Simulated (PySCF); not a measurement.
C6H10F2OSi

Input

```
{"job": {"kind": "nmr", "xc": "PBE0", "basis": "pcSseg-1"}, "charge": 0, "multiplicity": 1}
F      3.434674    -1.782021    -0.344422
C      3.462009    -0.425169    -0.429494
F      4.698477    -0.061788     0.005622
C      2.374026     0.196842     0.395441
Si     0.702098    -0.530052    -0.119592
O     -0.322050     0.432337     0.691611
C     -1.672591     0.418458     0.703724
C     -2.653986    -0.702968     0.789343
C     -2.730994     0.285990    -0.338218
C     -2.651408     1.526611     0.507425
H      3.405449    -0.169291    -1.497278
H      2.415393     1.276146     0.260713
H      2.580877    -0.011606     1.444942
H      0.575485    -1.930881     0.277756
H      0.505520    -0.415082    -1.569924
H     -3.414510    -0.684661     1.562675
H     -2.285109    -1.694222     0.558173
H     -2.730643     0.150405    -1.396350
H     -2.288222     2.430477     0.035457
H     -3.409643     1.701154     1.263345
```

Run with:

```sh
OMP_NUM_THREADS=1 python probes_run.py task.json out
```

Geometry: GFN2-xTB.

Level of theory: PBE0/pcSseg-1, SCF density, gas phase, non-relativistic in PySCF 2.14.0.

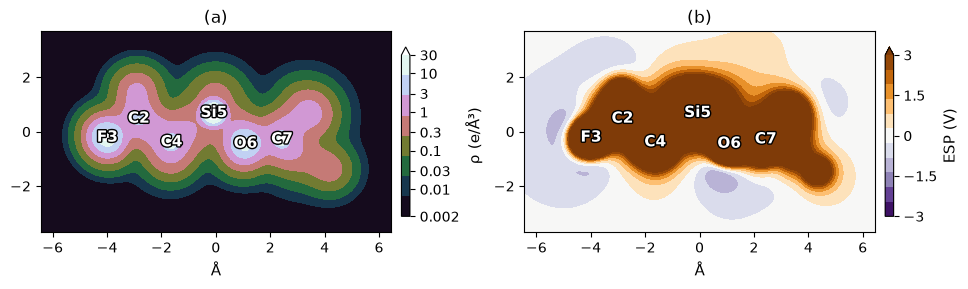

Figure 1. (a) electron density; (b) molecular electrostatic potential on the plane of atoms C4, Si5 and O6.

What do the fields say about this system?

Answer.
- The plane passes through C, F, Si and O nuclei.
- C–O (1.35 Å): ρ is about 2.3 e/Å³ halfway, with its minimum of 1.9 e/Å³ about 0.5 Å from C.
- C–F (1.36 Å): ρ at the midpoint is about 2.2 e/Å³, with its minimum of 1.8 e/Å³ about 0.5 Å from C.
- C–C (1.50 Å): ρ is about 1.8 e/Å³ halfway.
- Si–O (1.62 Å): ρ at the midpoint is about 1.2 e/Å³.
- C–Si (1.89 Å): ρ is about 0.94 e/Å³ halfway.
- In this plane, outside the dense part of the molecule, the potential is most negative (−1.3 V) near O6.

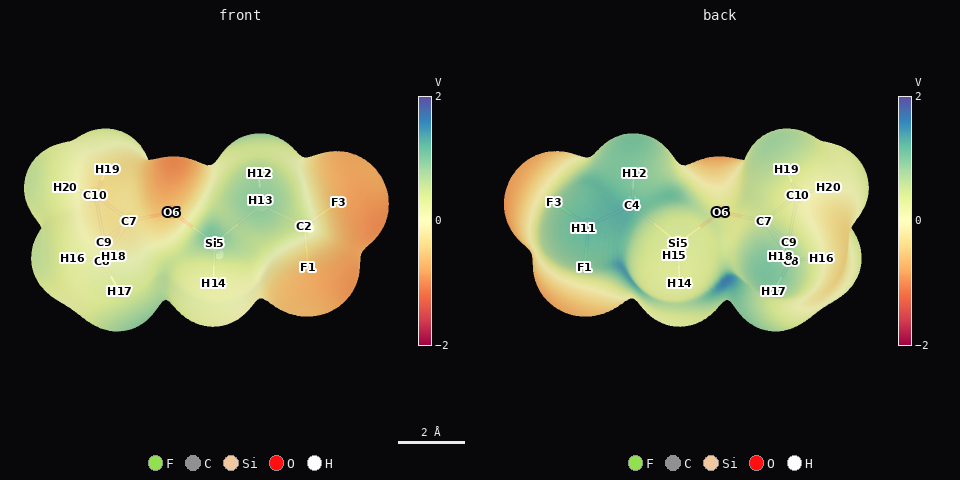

Figure 2. The electrostatic potential painted on the density surface at 0.002 e/bohr³, seen from the front and from behind; red is negative and blue positive.

Where is the surface potential most negative and most positive?

Answer. The most negative region (about −1.0 V) lies over F3 and O6, the most positive (about +1.5 V) over Si5.

What dipole moment does the calculation give?

Answer. Its dipole moment is 2.14 D.

Time and hardware: the PBE0/pcSseg-1 NMR shielding run behind this (20 atoms in its input) took 53 s of wall time on one thread of Arm Neoverse V2, with a peak memory of 1.1 GiB. The host was shared with other jobs.
